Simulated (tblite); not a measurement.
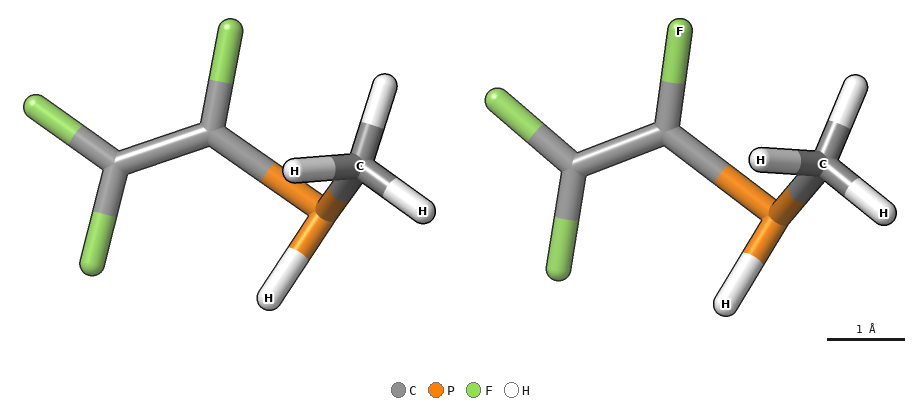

Two geometries of C$_{3}$H$_{4}$F$_{3}$P, drawn at one scale. One is the start of a relaxation, the other its converged end. A stick model, seen at a tilt.

These are results of GFN2-xTB geometry optimisation, gas phase (tblite), not measurements. 

Question: Which of the two is the end point?

Answer: The left one is the relaxed one. The atom that moves furthest after the best rigid fit is an F atom (0.27 Å). Largest moves by element: F 0.27 Å, H 0.18 Å, P 0.13 Å, C 0.08 Å. Among the contacts that change: C–F 1.357 → 1.330 Å, C–P 1.857 → 1.835 Å, C–P 1.831 → 1.851 Å, H–P 1.415 → 1.397 Å. Among the angles between lasting bonds that change: F–C–F 119.5° → 110.7°, C–C–F 119.3° → 126.9°, C–P–H 98.8° → 93.5°. After 58 geometry steps the energy has fallen by 4.54 kcal/mol.

Time and hardware: the GFN2-xTB geometry optimisation behind this (11 atoms in its input) needed 0.28 s of wall time on one thread of Arm Neoverse V1, with a peak memory of 0.18 GiB. The host was shared with other jobs, which can slow a run.
